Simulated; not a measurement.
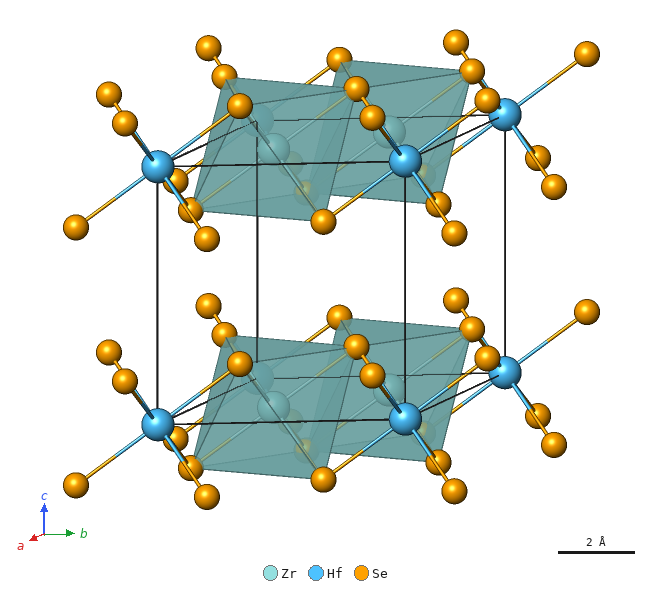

The figure gives a polyhedral picture of the atoms, viewed slightly off an axis. The conventional unit cell is outlined; an atom on or near a face, edge or corner is repeated at each equivalent position. Some neighbours outside the box are added.

HfZr2Se6, space group P-31m (No. 162), a = 6.564 Å, b = 6.564 Å, c = 6.941 Å, α = 90.00°, β = 90.00°, γ = 120.00°. Its origin is a structure type filled with these elements by a generator (whether the compound takes this form wasn't checked). Earlier steps of the study, as a rule a relaxation of our own, may have changed the cell and positions, so they can lie some per cent off the listed ones. It was the input of a calculation with the program.

This one geometry was computed with an electronic-structure code (DFT, plane waves, PAW) at three levels of theory: r2SCAN, PBE and PBEsol.

Question: Which level gives the highest pressure at this volume, and what does that say about its equilibrium volume?

Answer: Highest: PBE (0.0 GPa), which points to the largest equilibrium volume. Lowest, with the smallest volume: PBEsol (-2.6 GPa). Levels within 0.5 GPa of each other can't be told apart.

Question: How does the band gap change with the level of theory?

Answer: PBEsol: a gap of 0.39 eV, indirect; PBE: a gap of 0.45 eV, indirect; r2SCAN: a gap of 0.77 eV, indirect.

Question: Collect the results in a table.

Answer:
| level | cutoff (eV) | k-mesh of the run's cell | gap (eV) | pressure (GPa) |
| --- | --- | --- | --- | --- |
| r2SCAN | 500 | 6×6×6 | 0.77 | -0.7 |
| PBE | 420 | 6×6×6 | 0.45 | 0.0 |
| PBEsol | 420 | 6×6×6 | 0.39 | -2.6 |

Gaps are taken on the k-mesh, the band path or extra points of each run.

Wall time of the runs with 9 atoms in the input: PBEsol single point, 95 s; PBE single point, 98 s; r2SCAN single point, 2.6 min. They ran on 4 threads of Arm Neoverse V1. Launch command: `dft run input.yaml --threads 4 --pin off --max-ram 8192MiB --backend cpu --events-out ev --progress --plain --runs-dir out`. The times give a sense of scale, and aren't a controlled comparison. The hosts were shared with other jobs. The program was a development build.
